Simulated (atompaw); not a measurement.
# Pseudopotential generation, with input and output: Eu

- system: europium (Eu, Z = 63), core [Kr] 4d10 5s2, reference valence 4f7 5p6 5d0 6s1.5 6p0 (an ion of charge +0.5), valence charge 15.
- method: PAW (atompaw) potential, LDA (PW92), scalar-relativistic, made with atompaw 4.2.0.5

Input:
```
Eu 63
LDA-PW scalarrelativistic loggrid 2001 logderivrange -4 5 226
6 6 5 4 0 0
6 0 1.5
6 1 0
5 2 0
4 3 7
0 0 0
c
c
c
c
c
v
c
c
c
v
v
c
c
v
v
3
3.00 2.60 2.70 1.84
y
-0.1
n
n
y
0.25
n
y
0.85
n
custom polynom vanderbiltortho besselshape
bessel
3.00
3.00
2.15
2.40
3.00
3.00
1.20
1.20
```

The lines that ask for output files, and the closing END, are left off the end of the input.

Launched with:
```bash
atompaw < Eu.input > Eu.log
```

The program's output:
```
 Completed calculations for Eu (AE)

 Exchange-correlation type: LDA, Perdew-Wang correlation

 Radial integration grid is logarithmic
 r0 =   1.0731559E-04 h =   6.7608823E-03   n =      2001 rmax =   8.0000000E+01

 Scalar relativistic calculation

 AEatom converged in  30 iterations
   nz     =  63.00
   delta  =       1.147601021068E-14

 All Electron Orbital energies:
  n  l      occupancy      energy
  1  0      2.0000000E+00 -3.5520510E+03
  2  0      2.0000000E+00 -5.8355400E+02
  3  0      2.0000000E+00 -1.2854351E+02
  4  0      2.0000000E+00 -2.5655641E+01
  5  0      2.0000000E+00 -3.5141340E+00
  6  0      1.5000000E+00 -4.5554453E-01
  2  1      6.0000000E+00 -5.2017400E+02
  3  1      6.0000000E+00 -1.0881969E+02
  4  1      6.0000000E+00 -1.9163658E+01
  5  1      6.0000000E+00 -1.9759985E+00
  6  1      0.0000000E+00 -2.4072793E-01
  3  2      1.0000000E+01 -8.2392881E+01
  4  2      1.0000000E+01 -1.0119067E+01
  5  2      0.0000000E+00 -3.2440425E-01
  4  3      7.0000000E+00 -4.3400190E-01

 Total energy
   Total                    :   -21673.17995726977460

 ---
 Completed calculations for Eu (SC)

 Exchange-correlation type: LDA, Perdew-Wang correlation

 Radial integration grid is logarithmic
 r0 =   1.0731559E-04 h =   6.7608823E-03   n =      2001 rmax =   8.0000000E+01

 Scalar relativistic calculation

 SCatom converged in   4 iterations
   nz     =  63.00
   delta  =       8.540937367888E-17

 Valence Electron Orbital energies:
  n  l      occupancy      energy
   6  0      1.5000000E+00 -4.5554453E-01
   5  1      6.0000000E+00 -1.9759985E+00
   6  1      0.0000000E+00 -2.4072793E-01
   5  2      0.0000000E+00 -3.2440425E-01
   4  3      7.0000000E+00 -4.3400190E-01

 Total energy
   Total                    :   -21673.17995723805507
   Valence                  :     -584.81371468885277

 PAW parameters:
       lmax =            3
         rc =    3.0130849334651644
        irc =         1516
   rc_shape =    2.6142584642985862
    rc_vloc =    2.7041463038896358
    rc_core =    1.8518008337999050
   Vloc: truncated form - Vps(r)=A.sin(qr)/r for r<rc
   Projector type: polynomial pseudization + Vanderbilt ortho.
   Bessel compensation charge shape zeroed at   2.6143E+00

 Number of basis functions     8
 No.   n  nodes  l      Energy         Cp coeff         Occ
  1    6    5    0   -0.4555445E+00 -0.1811763E+04  0.1500000E+01
  2  999    6    0   -0.1000000E+00 -0.2780241E+03  0.0000000E+00
  3    5    3    1   -0.1975998E+01  0.5708330E+02  0.6000000E+01
  4    6    4    1   -0.2407279E+00  0.1528718E+04  0.0000000E+00
  5    5    2    2   -0.3244042E+00  0.4688672E+03  0.0000000E+00
  6  999    3    2    0.2500000E+00  0.5972114E+01  0.0000000E+00
  7    4    0    3   -0.4340019E+00 -0.7593834E+00  0.7000000E+01
  8  999    1    3    0.8500000E+00 -0.4760521E+01  0.0000000E+00

 Eigenvalues of overlap operator (in the basis of projectors):
    1        5.85923987E-02
    2        7.62854129E-01
    3        2.51168763E+00
    4        2.83311386E+00
    5        4.41547758E+01
    6        2.09424446E+02
    7        1.28804659E+03
    8        8.42095706E+04

 Orbital leakage outside PAW augmentation regions
   orb  is_core?  %out_of_sphere
   1 0    T           0.00
   2 0    T          -0.00
   3 0    T          -0.00
   4 0    T           0.00
   5 0    T           0.42
   6 0    F          76.37
   2 1    T           0.00
   3 1    T          -0.00
   4 1    T           0.00
   5 1    F           2.50
   6 1    F          92.35
   3 2    T           0.00
   4 2    T           0.00
   5 2    F          41.60
   4 3    F           1.33

 Summary of PAW energies
   Total valence energy     :   -584.81371497318321
   Smooth energy            :     87.49933368364366
   One center               :   -672.31304865682682
   Smooth kinetic           :     72.28511608073829
   Vloc energy              :     22.80993287245584
   Smooth exch-corr         :    -14.82593420812439
   One-center xc            :   -454.22266394761300
```

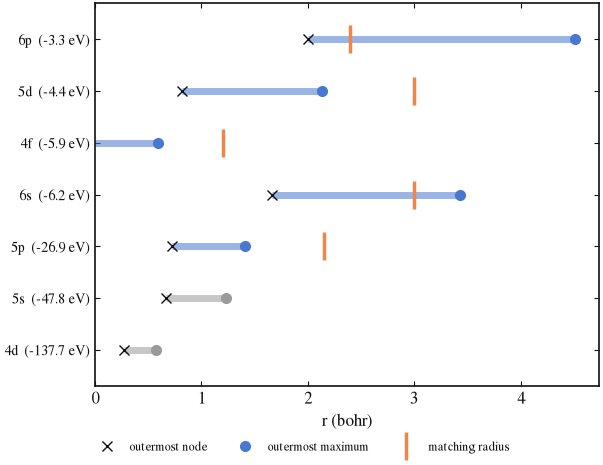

**Figure 1.** Outer shells of the all-electron reference atom: each bar runs from the outermost node (or the nucleus) to the outermost maximum of u(r); the tick is the radius chosen for the pseudo-wave. Shells without a tick have no pseudo-wave of their own. Levels, nodes and maxima are from ld1.x, scalar-relativistic.

- Radii against the shells: 5p: 2.15 bohr, outside the maximum; 6s: 3.00 bohr, between node and maximum; 4f: 1.20 bohr, outside the maximum; 5d: 3.00 bohr, outside the maximum; 6p: 2.40 bohr, between node and maximum.

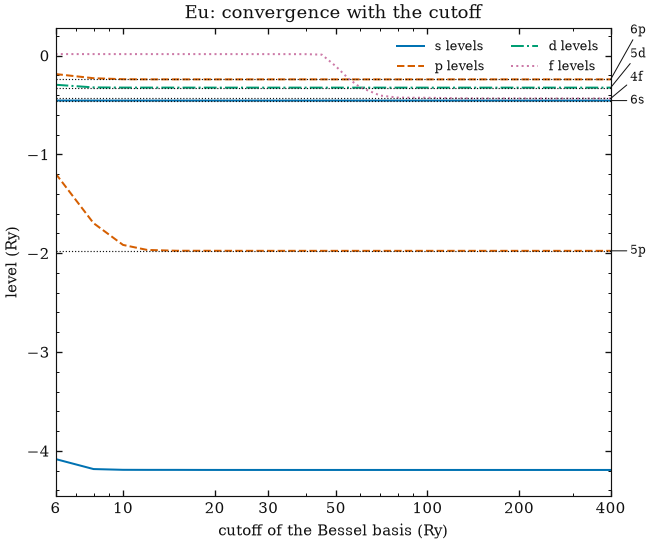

**Figure 2.** The pseudo-atom Hamiltonian at the reference potential is diagonalised in spherical Bessel functions (20 bohr box) up to the cutoff. Curves: the lowest levels of each channel that holds a bound state. Dotted lines: the all-electron valence levels.

- Ghost states: ghost state below the valence levels: s at -57.1 eV. A ghost is a state of the pseudo-atom that lies below a valence level of its channel, or is bound in a channel without one, and matches no all-electron valence level; bound levels above the valence ones can be real empty states. In Ry: s -4.19.
- All-electron valence levels: 6s: -0.46 Ry; 5p: -1.98 Ry; 6p: -0.24 Ry; 5d: -0.32 Ry; 4f: -0.43 Ry.
- Onset of the ghost: the lowest s curve lies clearly below the lowest valence level of its channel already at the lowest cutoff, 6 Ry, and ends at -4.19 Ry.

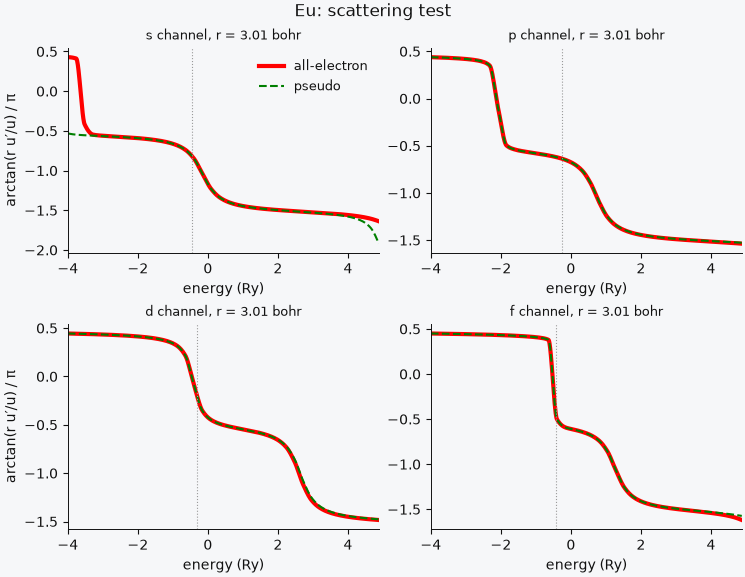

**Figure 3.** Unwrapped phase arctan(r u′/u) in units of π against energy, all-electron (solid) and pseudo (dashed); the pseudo phase is matched to the all-electron one at the reference energy. Here u = r R(r). A near-vertical step is a level narrower than the spacing of the points behind the curves. The dotted line marks the reference energy of the channel.

- First channel to depart above its reference energy: the d channel: its phase error passes 0.05 rad 2.7 Ry above its reference energy, against 4.3 Ry for s.
- Ghost states: Going away from the reference energies, the phases part by more than π/2 in: s at about -3.6 Ry (below its reference energy, pseudo phase lower, at the 5s core level, which only the all-electron atom has). Such a step is either a state that only one of the two atoms has or an ordinary level shifted in energy. The separate test gives: ghost state below the valence levels: s at -57.1 eV. The bound ghosts lie below the range of the plot.
- Range over which the phases agree within 0.05 rad: s: between about -3.3 and 3.9 Ry; p: over the whole range drawn; d: up to about 2.4 Ry; f: up to about 4.3 Ry.

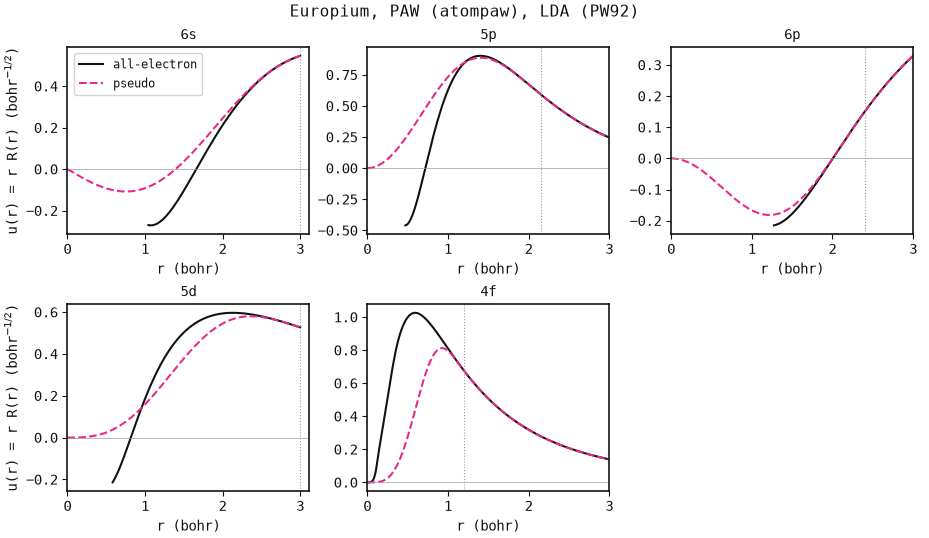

**Figure 4.** Partial waves u(r) = r R(r), all-electron (solid) and pseudo (dashed). Dotted lines mark the matching radii. The innermost oscillations of some all-electron curves aren't drawn. Pseudo-waves: 6s has a node at about 1.4 bohr; 5p has no node; 6p has a node at about 2.0 bohr; 5d has no node; 4f has no node. A node in 6p is allowed, since a lower shell of the same l is also in the valence. The node in 6s is a flaw: the lowest valence state of a channel should be nodeless.

Results in brief:

- outcome: generated, with a ghost state
- cutoffs needed: 140 Ry and 230 Ry (the cutoffs, on a coarse ladder, from which the occupation-weighted sum of valence levels, in a spherical-Bessel basis at the reference potential, stays within 10 and 1 mRy of its value at 400 Ry); ghost states and empty shells don't enter this sum
- ghost test: ghost state below the valence levels: s at -57.1 eV (spherical-Bessel basis up to 400 Ry, 20 bohr box)
- lowest eigenvalue of the overlap operator S in a Bessel basis (separate test): 0.42 (s channel)
- overlap eigenvalues printed by atompaw (projector basis): 0.0586, 0.763, 2.51, 2.83, 44.2, 209, 1.29e+03, 8.42e+04
- share of each valence orbital outside the PAW sphere: 6s 76 %, 5p 2 %, 6p 92 %, 5d 42 %, 4f 1 %
- range over which the phases arctan(r u′/u) at the test radius agree within 0.05 rad (a looser test near the poles than one of phase shifts): s: between about -3.3 and 3.9 Ry; p: over the whole range computed; d: up to about 2.4 Ry; f: up to about 4.3 Ry
- valence energy, all-electron and PAW: −584.8137 and −584.8137 Ry
- hardware: 1 CPU thread, shared host
- wall time: 9.2 s

Remarks:

The potential has a bound ghost state, so it can't be used as it stands.
